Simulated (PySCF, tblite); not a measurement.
# C2H15NO4Si3Zn, an adsorbate on a surface model (Si site with back bonds O[SiH3], O[SiH3], O): infrared bands, interaction energy, NMR shifts and electronic excitations, part 3 of 4

tblite 0.8.0 and PySCF 2.14.0. Atoms count from 0, parts from 1. Earlier steps stand in the parts before.

### 5 NMR shieldings: PBE0/pcSseg-1

What the job is given:

```
{"job": {"kind": "nmr", "xc": "PBE0", "basis": "pcSseg-1"}, "charge": 0, "multiplicity": 1, "parts": [{"atoms": "0-18", "charge": 0, "multiplicity": 1}, {"atoms": "19-25", "charge": 0, "multiplicity": 1}]}
Si    -0.461798    -0.074914     1.216754
O     -1.162894    -1.169983     0.180176
Si    -1.165989    -1.356771    -1.408023
O     -1.262450     1.323911     1.025573
Si    -1.688754     2.394671    -0.097243
O     -0.779753    -0.650787     2.705402
O      1.072744     0.006095     0.936905
Zn     2.231594    -1.055226    -0.049724
C      3.916673    -0.842771    -1.095346
H     -1.908532    -0.302489    -2.090245
H     -1.765089    -2.686371    -1.543896
H      0.245515    -1.382439    -1.889698
H     -2.991001     1.977268    -0.630836
H     -1.783186     3.637883     0.664630
H     -0.710671     2.475629    -1.183711
H     -1.621778    -0.417845     3.085440
H      4.725031    -1.404910    -0.640447
H      3.815214    -1.195614    -2.115557
H      4.227303     0.195387    -1.139421
C      1.643130    -3.012782     2.244948
N      1.402143    -2.921511     0.798424
H      2.703016    -3.186707     2.427450
H      1.348482    -2.069928     2.699873
H      1.065380    -3.819569     2.704034
H      0.417237    -2.695043     0.668173
H      1.559858    -3.832452     0.372334
```

With the program's defaults for keys left out, this is: GIAO PBE0/pcSseg-1 NMR shielding, non-relativistic, gas phase.

Output:

```text
coarse grid: 99960 points
cycle   1  E = -3087.2445150998  dE =  8.535e-01  |g| = 1.711e+00  |ddm| = 4.718e+00
cycle   2  E = -3086.5315322300  dE =  7.130e-01  |g| = 2.785e+00  |ddm| = 2.791e+00
cycle   3  E = -3087.6701027368  dE = -1.139e+00  |g| = 2.736e-01  |ddm| = 1.999e+00
cycle   4  E = -3087.6787657465  dE = -8.663e-03  |g| = 1.326e-01  |ddm| = 2.382e-01
cycle   5  E = -3087.6814787399  dE = -2.713e-03  |g| = 2.562e-02  |ddm| = 8.586e-02
cycle   6  E = -3087.6816017155  dE = -1.230e-04  |g| = 8.198e-03  |ddm| = 2.653e-02
cycle   7  E = -3087.6816138309  dE = -1.212e-05  |g| = 2.325e-03  |ddm| = 6.495e-03
cycle   8  E = -3087.6816146660  dE = -8.351e-07  |g| = 6.475e-04  |ddm| = 1.830e-03
final grid: 207640 points
cycle   9  E = -3087.6816279193  dE = -7.999e-08  |g| = 1.015e-03  |ddm| = 2.635e-03
cycle  10  E = -3087.6816276363  dE =  2.830e-07  |g| = 1.658e-03  |ddm| = 1.640e-03
cycle  11  E = -3087.6816281026  dE = -4.662e-07  |g| = 1.386e-04  |ddm| = 1.002e-03
cycle  12  E = -3087.6816281055  dE = -2.928e-09  |g| = 2.288e-05  |ddm| = 9.121e-05
cycle  13  E = -3087.6816281056  dE = -5.821e-11  |g| = 9.498e-06  |ddm| = 1.847e-05
converged SCF energy = -3087.6816281056

GIAO shielding tensors (ppm)
atom      isotropic    diamagn.    paramagn.     s11        s22        s33       span
  0 Si     435.009     886.259    -451.250    390.602    421.685    492.741    102.139
  1 O      277.466     405.633    -128.167    217.548    303.301    311.549     94.001
  2 Si     397.390     883.809    -486.419    354.577    370.819    466.773    112.196
  3 O      294.633     404.340    -109.707    248.587    302.560    332.752     84.165
  4 Si     393.359     881.412    -488.053    356.691    361.672    461.715    105.024
  5 O      285.789     389.687    -103.898    258.300    273.634    325.432     67.132
  6 O      271.261     400.391    -129.130    241.684    253.000    319.100     77.416
  7 Zn    1622.167    2528.001    -905.835   1324.671   1417.083   2124.746    800.076
  8 C      206.580     247.750     -41.170    202.662    208.187    208.891      6.230
  9 H       26.467      32.783      -6.317     22.306     25.287     31.806      9.500
 10 H       26.792      31.136      -4.344     23.180     24.279     32.917      9.737
 11 H       26.531      34.877      -8.346     21.590     28.693     29.310      7.720
 12 H       26.534      30.877      -4.343     22.964     24.845     31.792      8.828
 13 H       26.639      29.465      -2.826     22.658     24.402     32.856     10.198
 14 H       26.534      32.679      -6.145     22.755     26.113     30.733      7.977
 15 H       29.959      31.896      -1.937     21.205     24.296     44.377     23.171
 16 H       32.393      28.809       3.584     26.127     29.407     41.646     15.519
 17 H       32.377      30.897       1.480     26.464     29.335     41.332     14.868
 18 H       32.137      31.359       0.777     25.867     29.224     41.319     15.452
 19 C      156.857     241.810     -84.953    139.832    145.485    185.254     45.422
 20 N      231.663     324.281     -92.618    217.917    220.494    256.577     38.661
 21 H       29.301      26.570       2.731     24.283     27.191     36.430     12.147
 22 H       27.972      29.237      -1.265     22.107     30.180     31.627      9.520
 23 H       29.048      25.913       3.135     24.422     25.728     36.996     12.574
 24 H       29.154      37.865      -8.711     22.425     24.619     40.417     17.992
 25 H       30.321      31.133      -0.812     22.685     26.941     41.339     18.654

== part 1 alone, relaxed ==
coarse grid: 77296 points
cycle   1  E = -2991.4815230487  dE =  8.334e-01  |g| = 1.733e+00  |ddm| = 4.242e+00
cycle   2  E = -2990.5711197081  dE =  9.104e-01  |g| = 3.006e+00  |ddm| = 3.004e+00
cycle   3  E = -2991.9033506063  dE = -1.332e+00  |g| = 2.981e-01  |ddm| = 2.237e+00
cycle   4  E = -2991.9148904347  dE = -1.154e-02  |g| = 1.653e-01  |ddm| = 3.076e-01
cycle   5  E = -2991.9195196723  dE = -4.629e-03  |g| = 3.376e-02  |ddm| = 1.148e-01
cycle   6  E = -2991.9197260131  dE = -2.063e-04  |g| = 1.110e-02  |ddm| = 3.403e-02
cycle   7  E = -2991.9197462158  dE = -2.020e-05  |g| = 3.129e-03  |ddm| = 8.726e-03
cycle   8  E = -2991.9197474173  dE = -1.202e-06  |g| = 8.528e-04  |ddm| = 2.155e-03
final grid: 158576 points
cycle   9  E = -2991.9197410158  dE =  6.218e-08  |g| = 1.440e-03  |ddm| = 2.230e-03
cycle  10  E = -2991.9197405473  dE =  4.684e-07  |g| = 2.682e-03  |ddm| = 1.876e-03
cycle  11  E = -2991.9197412557  dE = -7.083e-07  |g| = 1.878e-04  |ddm| = 1.107e-03
cycle  12  E = -2991.9197412617  dE = -6.021e-09  |g| = 2.252e-05  |ddm| = 1.303e-04
cycle  13  E = -2991.9197412618  dE = -7.458e-11  |g| = 7.445e-06  |ddm| = 1.978e-05
converged SCF energy = -2991.9197412618

GIAO shielding tensors (ppm)
atom      isotropic    diamagn.    paramagn.     s11        s22        s33       span
  0 Si     431.634     883.987    -452.352    393.704    423.951    477.247     83.543
  1 O      282.106     403.635    -121.529    222.920    296.648    326.750    103.830
  2 Si     397.600     881.754    -484.154    349.521    380.149    463.130    113.609
  3 O      288.702     402.678    -113.976    228.181    302.549    335.377    107.196
  4 Si     397.895     881.487    -483.592    348.686    382.509    462.489    113.803
  5 O      293.161     385.302     -92.141    269.681    278.323    331.479     61.798
  6 O      264.100     399.149    -135.049    256.262    258.241    277.798     21.537
  7 Zn    1699.525    2526.117    -826.592   1334.387   1357.848   2406.341   1071.955
  8 C      200.460     248.126     -47.666    198.358    200.076    202.945      4.586
  9 H       26.536      31.121      -4.585     23.048     24.747     31.812      8.764
 10 H       26.623      29.642      -3.018     22.754     24.090     33.026     10.272
 11 H       26.490      34.140      -7.649     21.455     28.355     29.661      8.206
 12 H       26.536      31.018      -4.481     23.046     24.734     31.830      8.785
 13 H       26.597      29.367      -2.770     22.744     24.021     33.026     10.282
 14 H       26.495      34.030      -7.535     21.430     28.285     29.770      8.341
 15 H       29.883      30.456      -0.573     21.298     24.058     44.292     22.993
 16 H       31.728      29.399       2.329     25.741     28.623     40.819     15.077
 17 H       31.870      30.373       1.496     25.946     28.799     40.865     14.919
 18 H       31.725      29.486       2.239     25.776     28.620     40.779     15.003

== part 2 alone, relaxed ==
coarse grid: 5248 points
cycle   1  E = -95.6908448492  dE = -3.293e-04  |g| = 3.336e-01  |ddm| = 2.020e+00
cycle   2  E = -95.6825084132  dE =  8.336e-03  |g| = 3.983e-01  |ddm| = 5.440e-01
cycle   3  E = -95.7169477400  dE = -3.444e-02  |g| = 3.008e-02  |ddm| = 2.857e-01
cycle   4  E = -95.7170983594  dE = -1.506e-04  |g| = 1.074e-02  |ddm| = 2.195e-02
cycle   5  E = -95.7171215649  dE = -2.321e-05  |g| = 3.082e-03  |ddm| = 7.946e-03
cycle   6  E = -95.7171237083  dE = -2.143e-06  |g| = 1.758e-04  |ddm| = 1.961e-03
final grid: 49064 points
cycle   7  E = -95.7260859404  dE = -1.068e-05  |g| = 6.039e-03  |ddm| = 1.137e-02
cycle   8  E = -95.7260827820  dE =  3.158e-06  |g| = 7.192e-03  |ddm| = 9.062e-03
cycle   9  E = -95.7260944548  dE = -1.167e-05  |g| = 3.823e-04  |ddm| = 4.854e-03
cycle  10  E = -95.7260944828  dE = -2.805e-08  |g| = 1.233e-04  |ddm| = 2.776e-04
cycle  11  E = -95.7260944859  dE = -3.122e-09  |g| = 1.412e-05  |ddm| = 7.568e-05
cycle  12  E = -95.7260944860  dE = -4.650e-11  |g| = 9.936e-07  |ddm| = 1.577e-05
converged SCF energy = -95.7260944860

GIAO shielding tensors (ppm)
atom      isotropic    diamagn.    paramagn.     s11        s22        s33       span
  0 C      153.652     244.703     -91.051    131.420    145.462    184.073     52.653
  1 N      246.835     313.619     -66.784    210.334    250.446    279.725     69.391
  2 H       29.074      29.226      -0.151     25.172     27.281     34.770      9.598
  3 H       29.073      29.230      -0.157     25.163     27.285     34.772      9.609
  4 H       28.860      29.589      -0.729     23.721     27.296     35.562     11.841
  5 H       31.575      31.213       0.361     24.405     29.313     41.006     16.601
  6 H       31.575      31.213       0.362     24.411     29.307     41.006     16.595
```

Run time: 3.3 min. Hardware: 1 thread of Intel Xeon Platinum 8488C, shared host; peak memory 1.8 GiB.

Shifts follow as δ = σ(reference) − σ, with reference shieldings (ppm) from runs at the same level and on the same kind of geometry: ¹H TMS 31.72, ¹³C TMS 186.9, ²⁹Si TMS 349.2, ¹⁵N NH3 267.7, ¹⁷O H2O 336.1. The references are single molecules in the gas phase, so shifts against H2O, NH3, PH3, H3PO4 or CFCl3 are not on the usual liquid scales and can be off by tens of ppm.

| atoms | environment | σ (ppm) | δ (ppm) |
| --- | --- | --- | --- |
| C19 | carbon bonded to N, 3 H | 156.9 | 30.1 |
| C8 | carbon bonded to Zn, 3 H | 206.6 | -19.7 |
| H9 | hydrogen on a silicon bonded to O | 26.47 | 5.25 |
| H11 | hydrogen on a silicon bonded to O | 26.53 | 5.19 |
| H14 | hydrogen on a silicon bonded to O | 26.53 | 5.18 |
| H12 | hydrogen on a silicon bonded to O | 26.53 | 5.18 |
| H13 | hydrogen on a silicon bonded to O | 26.64 | 5.08 |
| H10 | hydrogen on a silicon bonded to O | 26.79 | 4.92 |
| H22 | hydrogen on a carbon bonded to N | 27.97 | 3.75 |
| H23 | hydrogen on a carbon bonded to N | 29.05 | 2.67 |
| H24 |  | 29.15 | 2.56 |
| H21 | hydrogen on a carbon bonded to N | 29.30 | 2.42 |
| H15 | hydrogen on an oxygen bonded to Si | 29.96 | 1.76 |
| H25 |  | 30.32 | 1.40 |
| H18 | hydrogen on a carbon bonded to Zn | 32.14 | -0.42 |
| H17 | hydrogen on a carbon bonded to Zn | 32.38 | -0.66 |
| H16 | hydrogen on a carbon bonded to Zn | 32.39 | -0.68 |
| Si4 | silicon bonded to O, 3 H | 393.4 | -44.2 |
| Si2 | silicon bonded to O, 3 H | 397.4 | -48.2 |
| Si0 | silicon bonded to 4 O | 435.0 | -85.9 |
| O6 | oxygen bonded to Si, Zn | 271.3 | 64.8 |
| O1 | oxygen bonded to 2 Si | 277.5 | 58.6 |
| O5 | oxygen bonded to Si, H | 285.8 | 50.3 |
| O3 | oxygen bonded to 2 Si | 294.6 | 41.4 |
| Zn7 |  | 1622 | – |
| N20 |  | 231.7 | 36.1 |

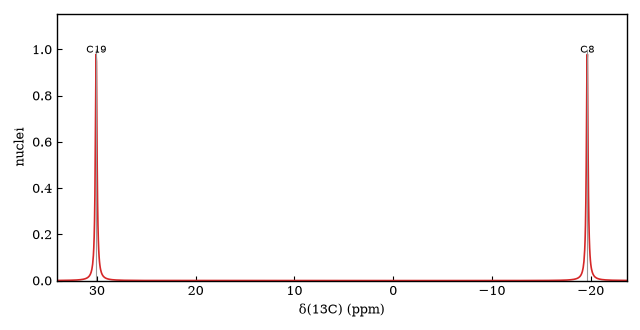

¹³C lines at the computed shifts, without couplings. Lines are broadened to a width of 0.20 ppm (Lorentzian).

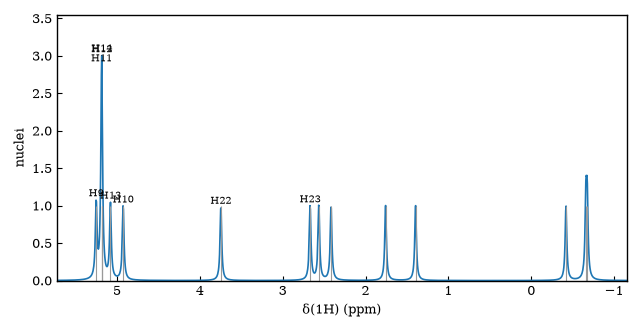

¹H lines at the computed shifts, without couplings. Lines are broadened to a width of 0.02 ppm (Lorentzian).

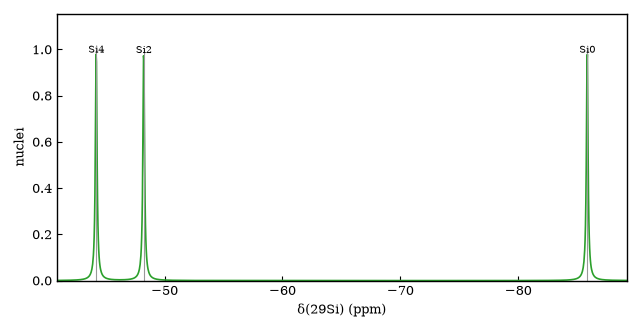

²⁹Si lines at the computed shifts, without couplings. Lines are broadened to a width of 0.17 ppm (Lorentzian).

The run also stored atomic charges by several schemes (e):

| atoms | Mulliken | IAO | Hirshfeld | ESP fit |
| --- | --- | --- | --- | --- |
| Si0 | 1.38 | 1.65 | 0.51 | 1.18 |
| O1 | -0.77 | -0.90 | -0.31 | -0.61 |
| Si2 | 0.65 | 0.87 | 0.38 | 0.65 |
| O3 | -0.74 | -0.89 | -0.31 | -0.54 |
| Si4 | 0.69 | 0.89 | 0.38 | 0.55 |
| O5 | -0.56 | -0.81 | -0.31 | -0.76 |
| O6 | -0.81 | -1.11 | -0.42 | -0.75 |
| Zn7 | 0.84 | 1.31 | 0.46 | 0.84 |
| C8 | -0.65 | -0.96 | -0.28 | -1.04 |
| C19 | -0.17 | -0.31 | -0.06 | 0.16 |
| N20 | -0.56 | -0.61 | -0.15 | -0.68 |

IAO charges:

Si0 1.65; O1 -0.90; Si2 0.87; O3 -0.89; Si4 0.89; O5 -0.81; O6 -1.11; Zn7 1.31; C8 -0.96; H9 -0.14; H10 -0.14; H11 -0.18; H12 -0.15; H13 -0.14; H14 -0.15; H15 0.37; H16 0.13; H17 0.14; H18 0.14; C19 -0.31; N20 -0.61; H21 0.15; H22 0.18; H23 0.14; H24 0.27; H25 0.27

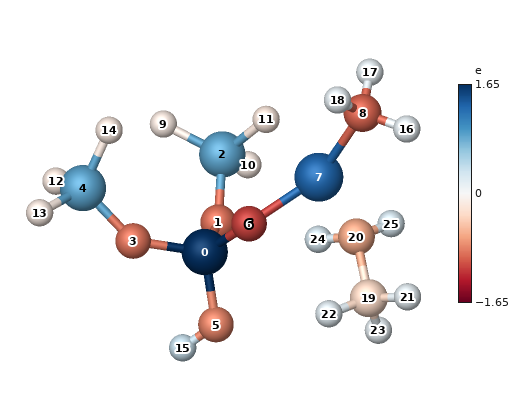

IAO charges, as colours on the atoms.

Mayer bond orders: Si0–O1 0.78, O1–Si2 0.96, Si0–O3 0.91, O3–Si4 0.94, Si0–O5 1.04, Si0–O6 1.24, O6–Zn7 0.52, Zn7–C8 0.89, C19–N20 0.96.

What binding changes (parts relaxed alone, same level, their own basis):

| atom | σ alone (ppm) | σ in the cluster | shift on binding (ppm) |
| --- | --- | --- | --- |
| Zn7 | 1699.53 | 1622.17 | +77.36 |
| N20 | 246.84 | 231.66 | +15.17 |
| O5 | 293.16 | 285.79 | +7.37 |
| O6 | 264.10 | 271.26 | -7.16 |
| C8 | 200.46 | 206.58 | -6.12 |
| H24 | 31.57 | 29.15 | +2.42 |
| H25 | 31.57 | 30.32 | +1.25 |
| H22 | 29.07 | 27.97 | +1.10 |
| H16 | 31.73 | 32.39 | -0.67 |

### 6 Ultraviolet spectrum: CAM-B3LYP/def2-SVP

Same as in step 5 but for these lines:

```diff
@@ -1,2 +1,2 @@
-{"job": {"kind": "nmr", "xc": "PBE0", "basis": "pcSseg-1"}, "charge": 0, "multiplicity": 1, "parts": [{"atoms": "0-18", "charge": 0, "multiplicity": 1}, {"atoms": "19-25", "charge": 0, "multiplicity": 1}]}
+{"job": {"kind": "uv", "xc": "CAM-B3LYP", "basis": "def2-SVP", "nstates": 6, "ntriplets": 2, "ip": false}, "charge": 0, "multiplicity": 1, "parts": [{"atoms": "0-18", "charge": 0, "multiplicity": 1}, {"atoms": "19-25", "charge": 0, "multiplicity": 1}]}
 Si    -0.461798    -0.074914     1.216754
```

Method: TDDFT CAM-B3LYP/def2-SVP, vertical, gas phase, core orbitals frozen in the response.

Output:

```text
coarse grid: 99960 points
cycle   1  E = -3087.7553460944  dE =  9.552e-01  |g| = 1.445e+00  |ddm| = 5.020e+00
cycle   2  E = -3087.5273420418  dE =  2.280e-01  |g| = 1.847e+00  |ddm| = 2.454e+00
cycle   3  E = -3088.1434806417  dE = -6.161e-01  |g| = 1.439e-01  |ddm| = 1.482e+00
cycle   4  E = -3088.1463241590  dE = -2.844e-03  |g| = 8.448e-02  |ddm| = 1.680e-01
cycle   5  E = -3088.1476464098  dE = -1.322e-03  |g| = 1.351e-02  |ddm| = 6.717e-02
cycle   6  E = -3088.1476817510  dE = -3.534e-05  |g| = 5.051e-03  |ddm| = 1.643e-02
cycle   7  E = -3088.1476869502  dE = -5.199e-06  |g| = 1.178e-03  |ddm| = 4.885e-03
final grid: 207640 points
cycle   8  E = -3088.1476292164  dE = -8.235e-08  |g| = 1.351e-03  |ddm| = 2.374e-03
cycle   9  E = -3088.1476290040  dE =  2.124e-07  |g| = 1.759e-03  |ddm| = 2.051e-03
cycle  10  E = -3088.1476295423  dE = -5.383e-07  |g| = 8.743e-05  |ddm| = 1.153e-03
cycle  11  E = -3088.1476295439  dE = -1.584e-09  |g| = 3.045e-05  |ddm| = 9.858e-05
cycle  12  E = -3088.1476295442  dE = -2.501e-10  |g| = 1.375e-05  |ddm| = 4.907e-05
converged SCF energy = -3088.1476295442

Static polarisability (au): isotropic 117.206, principal 105.796 115.981 129.841

Singlet excitations
state   eV       nm        f      main configurations
  1   6.6944    185.2   0.23085   H->L 0.79, H->L+1 0.12
  2   7.2355    171.4   0.05762   H-1->L 0.84
  3   7.3659    168.3   0.01559   H->L+1 0.39, H->L+2 0.27, H-2->L 0.16
  4   7.5391    164.5   0.03486   H-2->L 0.71, H->L+2 0.09
  5   7.7290    160.4   0.02766   H-3->L 0.58
  6   7.8631    157.7   0.03433   H->L+3 0.29, H-5->L 0.22, H-1->L+1 0.12

Triplet excitations (Tamm-Dancoff, eV): 5.8036 6.9045

== part 1 alone, relaxed ==
coarse grid: 77296 points
cycle   1  E = -2991.9897187035  dE =  8.906e-01  |g| = 1.440e+00  |ddm| = 4.437e+00
cycle   2  E = -2991.7016908439  dE =  2.880e-01  |g| = 1.920e+00  |ddm| = 2.488e+00
cycle   3  E = -2992.3728907632  dE = -6.712e-01  |g| = 1.565e-01  |ddm| = 1.522e+00
cycle   4  E = -2992.3763980582  dE = -3.507e-03  |g| = 9.202e-02  |ddm| = 1.864e-01
cycle   5  E = -2992.3779696092  dE = -1.572e-03  |g| = 1.460e-02  |ddm| = 7.126e-02
cycle   6  E = -2992.3780126113  dE = -4.300e-05  |g| = 5.079e-03  |ddm| = 1.800e-02
cycle   7  E = -2992.3780180242  dE = -5.413e-06  |g| = 1.427e-03  |ddm| = 5.282e-03
final grid: 158576 points
cycle   8  E = -2992.3779717892  dE = -1.045e-07  |g| = 1.589e-03  |ddm| = 2.668e-03
cycle   9  E = -2992.3779715326  dE =  2.566e-07  |g| = 2.028e-03  |ddm| = 2.370e-03
cycle  10  E = -2992.3779722454  dE = -7.128e-07  |g| = 1.099e-04  |ddm| = 1.309e-03
cycle  11  E = -2992.3779722481  dE = -2.610e-09  |g| = 3.830e-05  |ddm| = 1.212e-04
cycle  12  E = -2992.3779722485  dE = -4.648e-10  |g| = 1.920e-05  |ddm| = 6.732e-05
converged SCF energy = -2992.3779722485

Static polarisability (au): isotropic 99.987, principal 90.086 95.189 114.687

Singlet excitations
state   eV       nm        f      main configurations
  1   6.5984    187.9   0.00891   H-1->L 0.80, H-2->L 0.10
  2   6.7529    183.6   0.48606   H->L 0.94
  3   7.2299    171.5   0.01681   H-2->L 0.71, H-1->L 0.10
  4   7.3650    168.3   0.04191   H-3->L 0.81
  5   7.5950    163.2   0.05256   H-4->L 0.44, H-5->L 0.27
  6   7.6147    162.8   0.05962   H-5->L 0.36, H-4->L 0.35

Triplet excitations (Tamm-Dancoff, eV): 5.4111 6.3511

== part 2 alone, relaxed ==
coarse grid: 5248 points
cycle   1  E = -95.6935721709  dE =  1.110e-02  |g| = 3.005e-01  |ddm| = 2.318e+00
cycle   2  E = -95.6979178609  dE = -4.346e-03  |g| = 2.810e-01  |ddm| = 4.553e-01
cycle   3  E = -95.7144509293  dE = -1.653e-02  |g| = 2.578e-02  |ddm| = 2.228e-01
cycle   4  E = -95.7145846339  dE = -1.337e-04  |g| = 5.985e-03  |ddm| = 2.120e-02
cycle   5  E = -95.7145921895  dE = -7.556e-06  |g| = 2.567e-03  |ddm| = 7.354e-03
final grid: 49064 points
cycle   6  E = -95.7279211129  dE = -1.107e-05  |g| = 2.265e-03  |ddm| = 7.997e-03
cycle   7  E = -95.7279210952  dE =  1.771e-08  |g| = 2.335e-03  |ddm| = 3.528e-03
cycle   8  E = -95.7279222121  dE = -1.117e-06  |g| = 9.431e-05  |ddm| = 1.674e-03
cycle   9  E = -95.7279222149  dE = -2.874e-09  |g| = 2.004e-05  |ddm| = 1.561e-04
cycle  10  E = -95.7279222151  dE = -1.459e-10  |g| = 3.236e-06  |ddm| = 4.045e-05
converged SCF energy = -95.7279222151

Static polarisability (au): isotropic 19.098, principal 16.883 19.506 20.906

Singlet excitations
state   eV       nm        f      main configurations
  1   6.6170    187.4   0.00317   H->L 0.96
  2   8.2587    150.1   0.01859   H->L+2 0.94
  3   8.4172    147.3   0.03881   H->L+1 0.95
  4   9.5846    129.4   0.13995   H->L+3 0.98
  5   9.6798    128.1   0.00093   H->L+4 0.94
  6  10.6293    116.6   0.00246   H-1->L 0.98

Triplet excitations (Tamm-Dancoff, eV): 6.1624 7.8125
```

Run time: 3.4 min. Hardware: 1 thread of Intel Xeon Platinum 8488C, shared host; peak memory 1.6 GiB.

Frontier orbitals and where they lie:

| orbital | eV | atoms |
| --- | --- | --- |
| HOMO−3 | -9.83 | O3 29 %, H13 13 %, O1 12 % |
| HOMO−2 | -9.51 | O6 63 %, O5 8 %, O1 7 % |
| HOMO−1 | -9.27 | O6 49 %, O3 10 %, N20 9 % |
| HOMO | -8.35 | C8 53 %, Zn7 25 %, N20 7 % |
| LUMO | 0.97 | Si2 30 %, Zn7 21 %, Si4 10 % |
| LUMO+1 | 1.82 | Zn7 21 %, Si2 18 %, H25 12 % |
| LUMO+2 | 2.14 | Si4 24 %, Zn7 24 %, Si2 15 % |

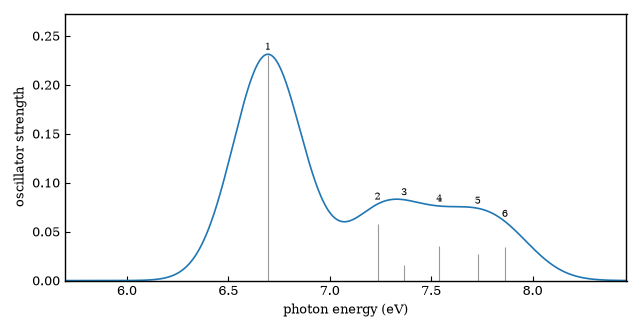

Absorption spectrum from the 6 singlet states computed; above the last one it falls off for lack of states. Lines are broadened to a width of 0.40 eV (Gaussian).

Ground-state properties from the same run:

| property | computed |
| --- | --- |
| dipole moment (D) | 4.04 |
| polarisability (Å³) | 17.37 |
| HOMO–LUMO gap (eV) | 9.32 |
| −ε(HOMO) (eV) | 8.35 |

Against the parts alone, each relaxed by itself:

| part | S1 alone (eV) | f | α alone (Å³) |
| --- | --- | --- | --- |
| 1 | 6.60 | 0.009 | 14.82 |
| 2 | 6.62 | 0.003 | 2.83 |

(Part 3 of 4 ends here.)
